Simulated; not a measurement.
# ZnBr2 (model cell, started as rutile): a soft mode frozen in, part 2 of 2

Which phase does ZnBr2 (model cell, started as rutile) fall into along its unstable mode, and how much energy does it gain?

DFT PBEsol, scalar-relativistic, plane waves, PAW.

So far. Step 2 (Response at finite wavevector): Symmetry leaves 2 wavevectors to solve. The lowest mode among them, the acoustic zeros apart, lies at q = (0, 0, -0.5) and is imaginary, 51.0i cm⁻¹, so the energy falls along it. Step 3 (The mode frozen in, largest atomic shift 0 Å): At this level the gap is 1.79 eV on the k-mesh of the self-consistent run, which can miss the band edges.

The structure was built from a prototype and need not be the compound's stable phase.

### 4. The mode frozen in, largest atomic shift 0.14 Å

The atoms are moved along the unstable eigenvector, the largest shift by 0.14 Å, with the cell fixed.

File input.yaml:

```yaml
crystal:
  lattice:
    - [6.3778174714, 0.0, 0.0]
    - [0.0, 6.3778174714, 0.0]
    - [0.0, 0.0, 7.4190816726]
  atoms:
    - { symbol: Zn, position: [0.0155217596, 0.0155217596, 0.0] }
    - { symbol: Zn, position: [-0.0155217596, -0.0155217596, 0.5] }
    - { symbol: Zn, position: [0.5, 0.5, 0.25] }
    - { symbol: Zn, position: [0.5, 0.5, 0.75] }
    - { symbol: Br, position: [0.3067282308, 0.3067282308, 0.0] }
    - { symbol: Br, position: [0.3139793361, 0.3139793361, 0.5] }
    - { symbol: Br, position: [0.6860206639, 0.6860206639, 0.0] }
    - { symbol: Br, position: [0.6932717692, 0.6932717692, 0.5] }
    - { symbol: Br, position: [0.8103537835, 0.1896462165, 0.25] }
    - { symbol: Br, position: [0.8103537835, 0.1896462165, 0.75] }
    - { symbol: Br, position: [0.1896462165, 0.8103537835, 0.25] }
    - { symbol: Br, position: [0.1896462165, 0.8103537835, 0.75] }
kpoints:
  mp_grid: { grid: [4, 4, 4] }
hamiltonian:
  xc: pbesol
scf:
  occupations: { method: gaussian, width: 0.02 }
output:
  forces: true
  stress: true
  eigenvalues: true
```

Started as:

```bash
$ dft run input.yaml --threads 8 --pin off --max-ram 14336MiB --backend cpu --events-out ev --progress --plain --runs-dir out
```

Numbers of over 12 decimals in the logs are rounded to 6 here.

The log of the run:

```text
[...]
Crystal: 12 atoms, lattice volume = 301.783 Å³
Basis set: ecut = 420 eV, 5909 PW (Γ), exchange–correlation on 90×90×100 points (8 copies of the dense FFT grid, shifted against one another)
Bands: 64, of which v1, the nominal top of the filled ones, is band 52 counted from 1 (51 counted from 0)
Symmetry: 8 space group operations
[...]
k-points: 21 of 64
[...]
k-point 0: bands = [... 48 lower, 3.4234, 3.4702, 3.5027, 3.8080, 5.6242, 7.3295, 7.3527, 8.3774, ... 4 higher]
  k-point 1: bands = [... 48 lower, 3.1165, 3.5240, 3.5317, 3.7284, 6.2399, 6.8967, 8.1927, 8.8807, ... 4 higher]
  k-point 2: bands = [... 48 lower, 3.4145, 3.4145, 3.4946, 3.4946, 6.7565, 6.7565, 9.0889, 9.0889, ... 4 higher]
  k-point 20: bands = [... 48 lower, 3.3631, 3.3631, 3.3740, 3.3740, 7.5795, 7.5795, 7.6296, 7.6296, ... 4 higher]
[key lines of the parts left out:]
SCF converged after 8 iterations
Free energy (F): -35024.334367 eV
Fermi energy:    4.716086 eV
P = ⅓ Tr σ = 0.1007 GPa (1.007 kbar)
```

Elapsed: 4.6 s, on 8 threads of Intel Xeon 6975P-C (Granite Rapids), shared host; peak memory 1.3 GiB.

Numbers from this step:

```
pressure                         : 0.1007 GPa
gap on the k-mesh                : 1.816 eV
energy from the undistorted cell : -0.808 meV/atom
```

The energy, extrapolated to zero smearing, is -0.81 meV/atom against the undistorted cell.

The run ends at a pressure of 0.10 GPa, with forces up to 0.048 eV/Å.

### 5. Energy along the mode, all amplitudes (two of the runs are shown above)

An imaginary frequency means negative curvature, so the energy should fall and then rise again as anharmonic terms take over.

This step gave:

```yaml
depth_at_the_lowest_point_sampled: 0.808 meV/atom
largest_atomic_shift_at_that_point: 0.14 Å
```

Table of energy from the parent by largest atomic shift:

| largest atomic shift (Å) | energy from the parent (meV/atom) |
| --- | --- |
| 0.000 | 0 |
| 0.040 | -0.092 |
| 0.080 | -0.34 |
| 0.140 | -0.808 |
| 0.220 | -0.722 |
| 0.320 | 3.71 |
| 0.450 | 28.0 |

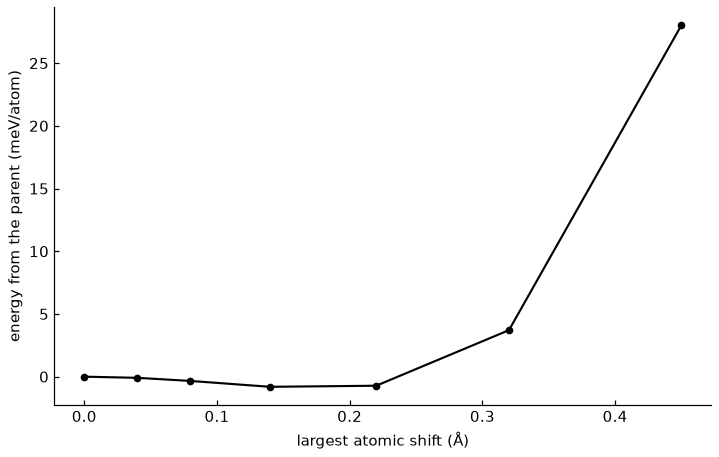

Energy from the parent, plotted against largest atomic shift.

Displacement at unit largest shift by atom:

| atom | x (Å) | y (Å) | z (Å) | size |
| --- | --- | --- | --- | --- |
| Zn1 | 0.707 | 0.707 | 0.000 | 1.000 |
| Zn2 | -0.707 | -0.707 | 0.000 | 1.000 |
| Zn3 | 0.000 | 0.000 | 0.000 | 0.000 |
| Zn4 | 0.000 | 0.000 | 0.000 | 0.000 |
| Br5 | -0.165 | -0.165 | 0.000 | 0.233 |
| Br6 | 0.165 | 0.165 | 0.000 | 0.233 |
| Br7 | -0.165 | -0.165 | 0.000 | 0.233 |
| Br8 | 0.165 | 0.165 | 0.000 | 0.233 |
| Br9 | 0.000 | 0.000 | 0.000 | 0.000 |
| Br10 | 0.000 | 0.000 | 0.000 | 0.000 |
| Br11 | 0.000 | 0.000 | 0.000 | 0.000 |
| Br12 | 0.000 | 0.000 | 0.000 | 0.000 |

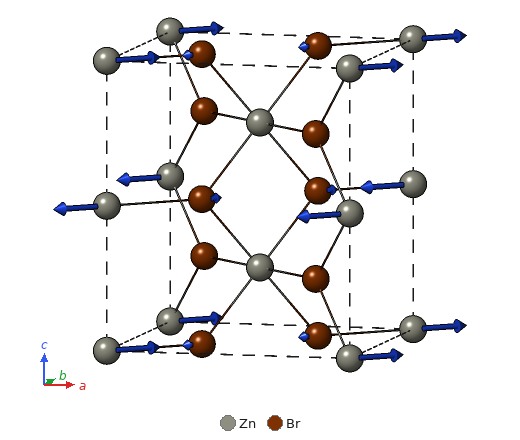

Displacement at unit largest shift as arrows, the longest 1.000 Å. Some periodic images of atoms are drawn too.

The lowest of the steps tried is at 0.14 Å, 0.808 meV/atom below the parent; the bottom of the well need not coincide with a step.

### 6. Relaxing from the distorted cell

Starting from the lowest point found, all atoms and the cell are let go, so that strain and other modes of the same symmetry can join in.

input.yaml, as its differences from that of step 4:

```diff
@@ -23,3 +23,3 @@
 scf:
-  occupations: { method: gaussian, width: 0.02 }
+  occupations: { method: fixed }
 output:
@@ -28 +28,6 @@
   eigenvalues: true
+relax:
+  adjacent_minimum: "off"
+  f_tol: 0.002
+  max_steps: 120
+  cell: { stress_tol: 0.03 }
```

The log of the run:

```text
[...]
Crystal: 12 atoms, lattice volume = 301.783 Å³
Basis set: ecut = 420 eV, 5909 PW (Γ), exchange–correlation on 90×90×100 points (8 copies of the dense FFT grid, shifted against one another)
Bands: 64, of which v1, the nominal top of the filled ones, is band 52 counted from 1 (51 counted from 0)
Symmetry: 8 space group operations
[...]
k-points: 21 of 64
[...]
SCF iter   1: F=—  HF=-35024.342154 eV  |F-HF|=—  |Δ(HF+E_count)|=         —  Δρ=3.31e-3  dr2=3.18e-2  ethr=1.77e-3  ⟨swp⟩=5.3  Hψ=5503  notcnv=0  defer=199
[...]
SCF iter   7: F=-35024.334367 eV  HF=-35024.334367 eV  |F-HF|=7.89e-9  |Δ(HF+E_count)|=   4.14e-7  Δρ=3.84e-6  dr2=5.17e-8  ethr=9.62e-11  ⟨swp⟩=18.4  Hψ=9356  notcnv=0
SCF 1 converged in 7 iterations: F = -35024.334367 eV  dr2 = 5.17e-8
[...]
relax step   1: F+E_penalty+E_count = -35024.33436680 eV  Δ(F+E_penalty+E_count) = +0.000e0 eV  max|allowed force component| = 3.405e-2 eV/Å  Δτ_max = 0.0000 Å  P = +0.101 GPa  Ω = 301.783 Å³  (7 SCF iters, dr2 threshold 1.00e-7 eV, accepted)
Crystal: 12 atoms, lattice volume = 304.020 Å³
Basis set: ecut = 420 eV, 5925 PW (Γ), exchange–correlation on 90×90×100 points (8 copies of the dense FFT grid, shifted against one another)
[...]
iter 1 solved again at ethr=6.11e-6 eV; its pass at ethr=3.10e-3 eV (dr2=6.35e-3 eV) is discarded
[...]
SCF iter   6: F=-35024.341921 eV  HF=-35024.341921 eV  |F-HF|=1.38e-8  |Δ(HF+E_count)|=   4.52e-7  Δρ=3.48e-6  dr2=5.68e-8  ethr=3.51e-10  ⟨swp⟩=14.7  Hψ=8549  notcnv=0
SCF 2 converged in 6 iterations: F = -35024.341921 eV  dr2 = 5.68e-8
relax step   2: F+E_penalty+E_count = -35024.34192127 eV  Δ(F+E_penalty+E_count) = -7.554e-3 eV  max|allowed force component| = 5.664e-2 eV/Å  Δτ_max = 0.0237 Å  P = -0.032 GPa  Ω = 304.020 Å³  energy of the carried Pulay correction = -6.242e-4 eV  (6 SCF iters, dr2 threshold 3.66e-7 eV, accepted)
Crystal: 12 atoms, lattice volume = 308.139 Å³
Basis set: ecut = 420 eV, 6041 PW (Γ), exchange–correlation on 90×90×100 points (8 copies of the dense FFT grid, shifted against one another)
[...]
SCF iter   8: F=-35024.355563 eV  HF=-35024.355563 eV  |F-HF|=1.01e-8  |Δ(HF+E_count)|=   1.19e-7  Δρ=2.38e-6  dr2=1.51e-8  ethr=1.93e-10  ⟨swp⟩=5.2  Hψ=4866  notcnv=0
SCF 3 converged in 8 iterations: F = -35024.355563 eV  dr2 = 1.51e-8
relax step   3: F+E_penalty+E_count = -35024.35556304 eV  Δ(F+E_penalty+E_count) = -1.364e-2 eV  max|allowed force component| = 1.097e-1 eV/Å  Δτ_max = 0.0653 Å  P = -0.174 GPa  Ω = 308.139 Å³  energy of the carried Pulay correction = -1.762e-3 eV  (8 SCF iters, dr2 threshold 2.01e-7 eV, accepted)
[...]
relax step   4: F+E_penalty+E_count = -35024.38949210 eV  Δ(F+E_penalty+E_count) = -3.393e-2 eV  max|allowed force component| = 2.643e-1 eV/Å  Δτ_max = 0.1955 Å  P = -0.160 GPa  Ω = 318.163 Å³  energy of the carried Pulay correction = -4.467e-3 eV  (8 SCF iters, dr2 threshold 7.52e-7 eV, accepted)
[...]
relax step   5: F+E_penalty+E_count = -35024.41694118 eV  Δ(F+E_penalty+E_count) = -2.745e-2 eV  max|allowed force component| = 8.183e-2 eV/Å  Δτ_max = 0.1003 Å  P = -0.168 GPa  Ω = 323.799 Å³  energy of the carried Pulay correction = -5.949e-3 eV  (8 SCF iters, dr2 threshold 1.20e-6 eV, accepted)
[...]
relax step   6: F+E_penalty+E_count = -35024.43083040 eV  Δ(F+E_penalty+E_count) = -1.389e-2 eV  max|allowed force component| = 7.178e-3 eV/Å  Δτ_max = 0.0526 Å  P = +0.014 GPa  Ω = 318.456 Å³  energy of the carried Pulay correction = -4.544e-3 eV  (6 SCF iters, dr2 threshold 4.18e-7 eV, accepted)
[...]
relax step   7: F+E_penalty+E_count = -35024.43083151 eV  Δ(F+E_penalty+E_count) = -1.109e-6 eV  max|allowed force component| = 5.214e-3 eV/Å  Δτ_max = 0.0035 Å  P = -0.035 GPa  Ω = 318.620 Å³  energy of the carried Pulay correction = -4.588e-3 eV  (6 SCF iters, dr2 threshold 5.97e-9 eV, accepted)
[...]
relax step   8: F+E_penalty+E_count = -35024.43090793 eV  Δ(F+E_penalty+E_count) = -7.642e-5 eV  max|allowed force component| = 2.254e-3 eV/Å  Δτ_max = 0.0008 Å  P = +0.008 GPa  Ω = 318.440 Å³  energy of the carried Pulay correction = -4.540e-3 eV  (6 SCF iters, dr2 threshold 5.86e-9 eV, accepted)
[...]
relax step   9: F+E_penalty+E_count = -35024.43092104 eV  Δ(F+E_penalty+E_count) = -1.310e-5 eV  max|allowed force component| = 1.132e-4 eV/Å  Δτ_max = 0.0015 Å  P = +0.000 GPa  Ω = 318.419 Å³  energy of the carried Pulay correction = -4.534e-3 eV  (7 SCF iters, dr2 threshold 3.17e-10 eV, accepted)
[...]
SCF iter   9: F=-35024.435839 eV  HF=-35024.435839 eV  |F-HF|=0.00e0  |Δ(HF+E_count)|=  2.91e-11  Δρ=7.79e-8  dr2=1.96e-11  ethr=1.00e-12  ⟨swp⟩=17.1  Hψ=8853  notcnv=0
SCF 10 converged in 9 iterations: F = -35024.435839 eV  dr2 = 1.96e-11
relax step  10: F+E_penalty+E_count = -35024.43583927 eV  Δ(F+E_penalty+E_count) = -4.918e-3 eV  max|allowed force component| = 1.096e-3 eV/Å  Δτ_max = 0.0000 Å  P = +0.004 GPa  Ω = 318.419 Å³  stress off target by 1.33e-2 GPa  SCF on the basis re-selected at this cell (its energy is not comparable with the rows above)  (9 SCF iters)
basis re-selected at this cell: Δ(F+E_penalty+E_count) = -4.918e-3 eV, ΔP = +0.004 GPa vs the last step (what re-selecting the basis moved, of the pressure what is left beyond the Pulay correction that the steps carried, after the strain that the cell walked since its last selection, with what the two solves' SCF thresholds leave and, on support functions, any second-order correction that the steps lacked; it is no m [...]
SCF converged after 9 iterations
Free energy (F): -35024.435839 eV
[...]
Internal energy: -35024.435839 eV  (E = F + TS)
E sigma→0 (E₀):  -35024.435839 eV
Fermi energy:    3.081899 eV
[...]
--- Forces (eV/Å), atoms counted from 1 ---
  atom   1  Zn     0.00109612     0.00109612     0.00000000
  atom   2  Zn    -0.00109612    -0.00109612     0.00000000
  atom   3  Zn    -0.00000000    -0.00000000     0.00000000
  atom   4  Zn     0.00000000     0.00000000     0.00000000
  atom   5  Br    -0.00067155    -0.00067155     0.00000000
  atom   6  Br     0.00037106     0.00037106     0.00000000
  atom   7  Br    -0.00037106    -0.00037106     0.00000000
  atom   8  Br     0.00067155     0.00067155     0.00000000
  atom   9  Br     0.00024712    -0.00024712    -0.00000000
  atom  10  Br     0.00024712    -0.00024712     0.00000000
  atom  11  Br    -0.00024712     0.00024712    -0.00000000
  atom  12  Br    -0.00024712     0.00024712     0.00000000
  max |Σ_I F_I| component: 1.39e-17 eV/Å
--- Stress (GPa, compression-positive) ---
        0.006148       0.007111      -0.000000
        0.007111       0.006148       0.000000
       -0.000000       0.000000       0.000081
  P = ⅓ Tr σ = 0.0041 GPa (0.041 kbar)
--- Band table (eV; the first three rows and the last of 21) ---
  k-point 0: bands = [... 48 lower, 2.8897, 2.9580, 3.0125, 3.0517, 5.3445, 6.7428, 6.9518, 7.9289, ... 8 higher]
  k-point 1: bands = [... 48 lower, 2.6309, 2.7749, 3.0119, 3.0275, 5.9348, 6.5117, 7.5876, 8.3864, ... 8 higher]
  k-point 2: bands = [... 48 lower, 2.8118, 2.8118, 2.9583, 2.9583, 6.4616, 6.4616, 8.4436, 8.4436, ... 8 higher]
  k-point 20: bands = [... 48 lower, 2.6786, 2.6786, 2.8509, 2.8509, 6.9945, 6.9945, 7.3084, 7.3084, ... 8 higher]
--- Relaxed structure (9 steps of the walk, 9 accepted, 1 SCFs on fresh bases) ---
  F+E_penalty+E_count = -35024.43583927 eV   max|allowed force component| = 1.096e-3 eV/Å   (the final SCF, on the basis selected at the relaxed cell)
  cell:  # Å, volume = 318.4190 Å³
    - [6.596109, 0.281512, 0.0]
    - [0.281512, 6.596109, 0.0]
    - [0.0, 0.0, 7.331874]
  atoms:
    - { symbol: Zn, position: [0.052813, 0.052813, 0] }
    - { symbol: Zn, position: [-0.052813, -0.052813, 0.5] }
    - { symbol: Zn, position: [0.5, 0.5, 0.25] }
    - { symbol: Zn, position: [0.5, 0.5, 0.75] }
    - { symbol: Br, position: [0.308218, 0.308218, 0] }
    - { symbol: Br, position: [0.334390, 0.334390, 0.5] }
    - { symbol: Br, position: [0.665610, 0.665610, 0] }
    - { symbol: Br, position: [0.691782, 0.691782, 0.5] }
    - { symbol: Br, position: [0.812559, 0.187441, 0.25] }
    - { symbol: Br, position: [0.812559, 0.187441, 0.75] }
    - { symbol: Br, position: [0.187441, 0.812559, 0.25] }
    - { symbol: Br, position: [0.187441, 0.812559, 0.75] }
```

Run time: 48 s. Hardware: 8 threads; peak memory 1.4 GiB.

Relaxation path:

| step | energy less that of the first step (eV) | largest force component (eV/Å) | pressure (GPa) | volume (Å³) |
| --- | --- | --- | --- | --- |
| 1 | 0.0000 | 0.0341 | 0.10 | 301.78 |
| 2 | -0.0076 | 0.0566 | -0.03 | 304.02 |
| 3 | -0.0212 | 0.1097 | -0.17 | 308.14 |
| 4 | -0.0551 | 0.2643 | -0.16 | 318.16 |
| 5 | -0.0826 | 0.0818 | -0.17 | 323.80 |
| 6 | -0.0965 | 0.0072 | 0.01 | 318.46 |
| 7 | -0.0965 | 0.0052 | -0.03 | 318.62 |
| 8 | -0.0965 | 0.0023 | 0.01 | 318.44 |
| 9 | -0.0966 | 0.0001 | 0.00 | 318.42 |
| 10* | -0.1015 | 0.0011 | 0.00 | 318.42 |

Relaxation steps marked * repeat the geometry before them on a plane-wave basis chosen anew for their cell, so energy and pressure can jump there.

Forces are held to the 8 operations that the run works with; a distortion that breaks them can't arise in this run.

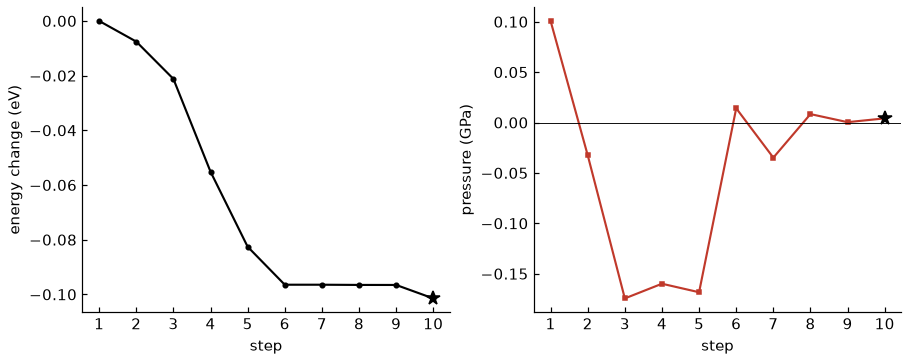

Energy and pressure along the relaxation. Stars mark steps on a basis chosen anew.

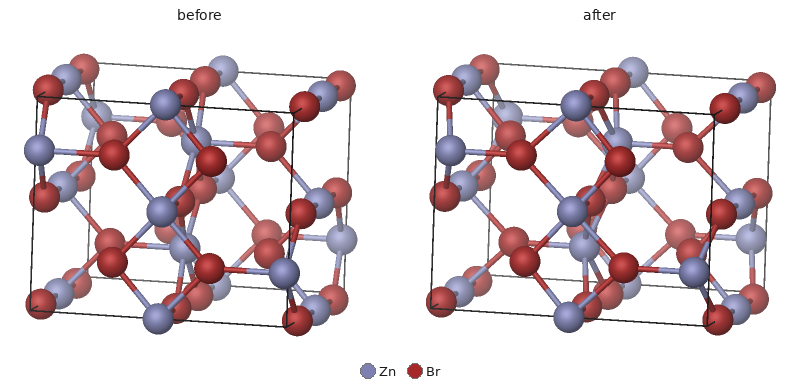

Before and after, at one scale.

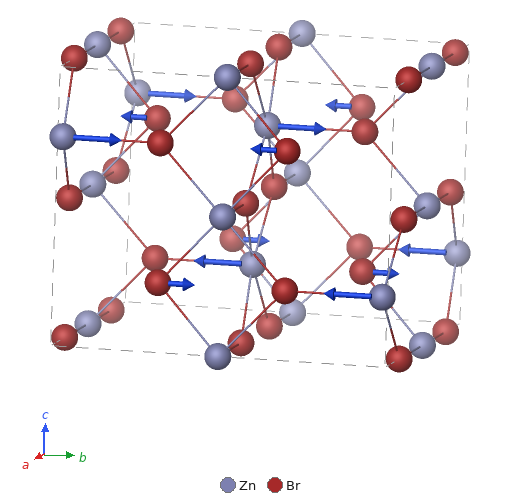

Displacements in the relaxation, exaggerated, measured against the changing cell; the longest in the cell stands for 0.36 Å. Some periodic images of atoms are drawn too.

| conventional cell, symmetrised | before | after | change |
| --- | --- | --- | --- |
| a (Å) | 9.020 | 8.930 | -1.0 % |
| b (Å) | 9.020 | 9.726 | +7.8 % |
| c (Å) | 7.419 | 7.332 | -1.2 % |
| volume (Å³/atom) | 25.15 | 26.53 | +5.5 % |

The atoms that moved most (Å, as changes of fractional coordinates times the final cell):

| atom | dx | dy | dz | length |
| --- | --- | --- | --- | --- |
| Zn1 | 0.256 | 0.256 | 0.000 | 0.363 |
| Zn2 | -0.256 | -0.256 | 0.000 | 0.363 |
| Br7 | -0.140 | -0.140 | 0.000 | 0.199 |
| Br6 | 0.140 | 0.140 | 0.000 | 0.199 |
| Br12 | -0.014 | 0.014 | 0.000 | 0.020 |
| Br11 | -0.014 | 0.014 | 0.000 | 0.020 |
| Br10 | 0.014 | -0.014 | 0.000 | 0.020 |
| Br9 | 0.014 | -0.014 | 0.000 | 0.020 |

Final coordinates:

```cif
data_structure
_symmetry_space_group_name_H-M 'P 1'
_symmetry_Int_Tables_number 1
_cell_length_a 6.6021
_cell_length_b 6.6021
_cell_length_c 7.3319
_cell_angle_alpha 90.000
_cell_angle_beta 90.000
_cell_angle_gamma 85.112
_cell_volume 318.42
loop_
_atom_site_label
_atom_site_type_symbol
_atom_site_fract_x
_atom_site_fract_y
_atom_site_fract_z
_atom_site_occupancy
Zn1 Zn 0.05281 0.05281 0.00000 1
Zn2 Zn 0.94719 0.94719 0.50000 1
Zn3 Zn 0.50000 0.50000 0.25000 1
Zn4 Zn 0.50000 0.50000 0.75000 1
Br5 Br 0.30822 0.30822 0.00000 1
Br6 Br 0.33439 0.33439 0.50000 1
Br7 Br 0.66561 0.66561 0.00000 1
Br8 Br 0.69178 0.69178 0.50000 1
Br9 Br 0.81256 0.18744 0.25000 1
Br10 Br 0.81256 0.18744 0.75000 1
Br11 Br 0.18744 0.81256 0.25000 1
Br12 Br 0.18744 0.81256 0.75000 1
```

This step gave:

```yaml
pressure: 0.004125 GPa
gap_on_the_k_mesh: 2.263 eV
volume_per_atom: 26.53 Å³
```

The distorted start has space group Cmcm; the relaxation ends in Cmcm.

### 7. Outcome

* unstable mode of the parent: q = (0, 0, -0.5), 51i cm⁻¹
* depth at the lowest point sampled: 0.808 meV/atom
* largest atomic shift at that point: 0.14 Å
* space group reached (within 0.01 Å): Cmcm
* energy gained over the parent (first relaxation, on the mesh of the frozen mode): 9.26 meV/atom
* volume per atom, phase reached: 26.5 Å³
* gap on the k-mesh, phase reached: 2.26 eV

Along this mode the structure falls into Cmcm, 9.26 meV/atom below the parent. At the parent's cell the well is 0.808 meV/atom deep on the steps tried, with its lowest point at a shift of 0.14 Å. Relaxing atoms and cell changes the gain by +8.46 meV/atom against the lowest step (energies at zero smearing). Most of the total comes from this relaxation. The modes of the phase reached were not computed on this path. How so shallow a well moves with the k mesh was not tested. Of the 6 patterns followed to their end from this parent, this one ends 16.8 meV/atom above the lowest, Pmn2_1. Each path keeps the symmetry of its pattern, so a lower phase may lie along a pattern not tried. With the field response the log warns that the k mesh is coarse for the force constants too, so the frequencies may not be converged. The q mesh is too sparse to interpolate, so only the solved wavevectors are given. The program warns that the interpolation holds no quadrupole term, so branches close to Γ can be off in this crystal. The starting cell was built on a prototype and not taken from a measurement, so the phase need not exist.

[Logs are printed without paths, hosts, clocks, repeated set-up lines and the standing remarks that a program may print on its own settings, such as how far it seeks lower states.]

[Hosts, paths, dates, database ids (printed as entryN), source tags and the programs' standing remarks are cut or masked in the printed files.]
